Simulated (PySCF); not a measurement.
```xyz
17

C    -1.1924    0.8715   -0.2983
N    -0.1371   -0.0616    0.0663
C    -0.4189   -1.3764   -0.4896
C    -0.0059   -0.1260    1.5139
Al    1.5987    0.7098   -0.7726
Cl    3.0924   -0.5885   -0.2707
H    -2.1637    0.5587    0.0973
H    -0.9417    1.8580    0.0882
H    -1.2454    0.9398   -1.3837
H    -1.3829   -1.7630   -0.1431
H     0.3726   -2.0674   -0.2016
H    -0.4277   -1.3037   -1.5777
H     0.7793   -0.8350    1.7742
H     0.2869    0.8570    1.8843
H    -0.9432   -0.4301    1.9910
H     1.1311    0.6899   -2.2588
H     1.5910    2.0790   -0.0288
```

Geometry: GFN2-xTB.

Theory: PBE0/pcSseg-1, SCF density, gas phase, non-relativistic in PySCF 2.14.0.

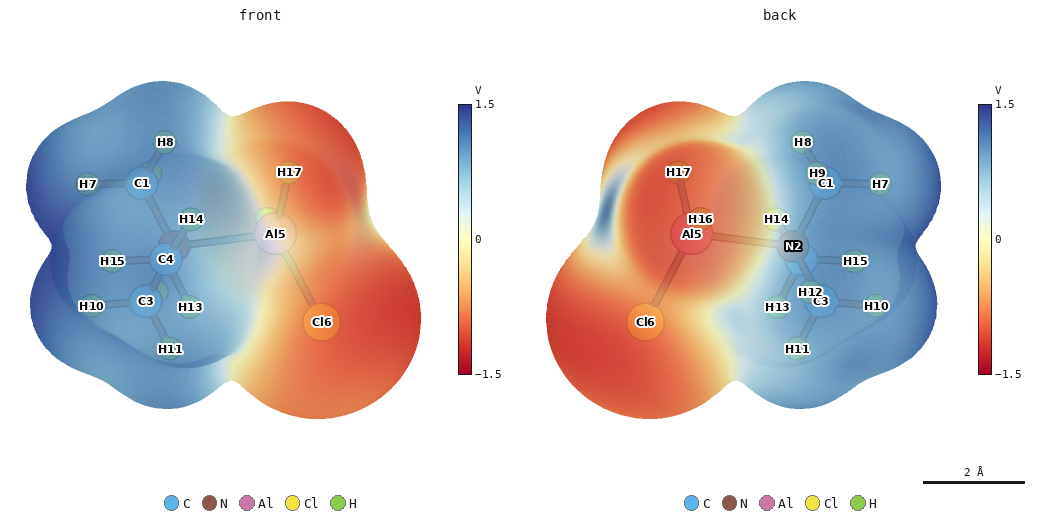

C3H11AlClN. The molecular electrostatic potential painted on the density surface at 0.002 e/bohr³, seen from the front and from behind; red is negative and blue positive.

**Which sites attract a positive test charge, and which a negative one?**

A positive charge is drawn to the negative regions and a negative charge to the positive ones. The most negative region (about −1.2 V) lies over Cl6, the most positive (about +1.5 V) over H7, H10 and H15.

**How polar is the molecule by this calculation?**

Its dipole moment is 5.81 D.

The PBE0/pcSseg-1 NMR shielding run behind this (17 atoms in its input) took 29 s of wall time on one thread of Arm Neoverse V1, with a peak memory of 0.78 GiB. The host was shared with other jobs, which can slow a run.
